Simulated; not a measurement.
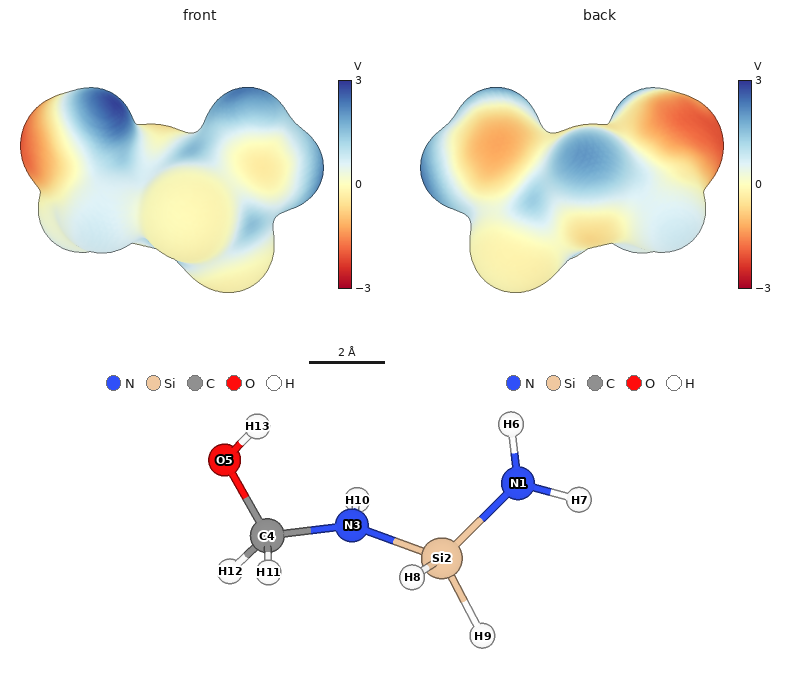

Figure 1: CH8N2OSi (SMILES N[SiH2]NCO). The molecular electrostatic potential painted on the density surface at 0.004 e/bohr³, seen from the front and from behind; red is negative and blue positive. The bare structure is drawn below in the same view.

Computed with RKS PBE0-D4/def2-SVP.

The calculation's input:

```
crystal:
  periodic: [false, false, false]
  atoms:
    - { symbol: "N", position_ang: [-0.9902, -1.3698, 1.6399] }
    - { symbol: Si, position_ang: [-0.0924, -1.3457, 0.2404] }
    - { symbol: "N", position_ang: [0.0648, 0.326, 0.0376] }
    - { symbol: C, position_ang: [0.6054, 0.933, -1.1874] }
    - { symbol: O, position_ang: [0.5664, 2.3057, -0.9902] }
    - { symbol: H, position_ang: [-1.85, -0.7301, 1.4286] }
    - { symbol: H, position_ang: [-0.5114, -0.8439, 2.3729] }
    - { symbol: H, position_ang: [-0.815, -1.8725, -0.8966] }
    - { symbol: H, position_ang: [1.2275, -1.9252, 0.5672] }
    - { symbol: H, position_ang: [0.7555, 0.6394, 0.7852] }
    - { symbol: H, position_ang: [-0.1707, 0.7185, -1.9874] }
    - { symbol: H, position_ang: [1.5543, 0.6046, -1.4611] }
    - { symbol: H, position_ang: [-0.3238, 2.5253, -0.5344] }
basis:
  gaussian: { orbitals: def2-SVP }
hamiltonian:
  xc: pbe0
  dispersion: d4
relax:
  f_tol: 0.015
  max_steps: 40
output:
  orbitals: {}
```

Command:

```sh
dft run input.yaml --threads 2 --pin off --max-ram 3072MiB --backend cpu --events-out ev --progress --plain --runs-dir out
```

The fields are those of the run's last geometry, not of the input's.

Where is the surface potential most negative and most positive?

Answer. The most negative region (about −2.0 V) lies over O5, the most positive (about +2.7 V) over H13. O5 is a likely acceptor of a hydrogen bond.

A run of the PBE0-D4/def2-SVP relaxation behind this (13 atoms in its input) needed 97 s of wall time on 2 threads of Arm Neoverse N1, with a peak memory of 0.26 GiB. The host was shared with other jobs. The program was a development build.
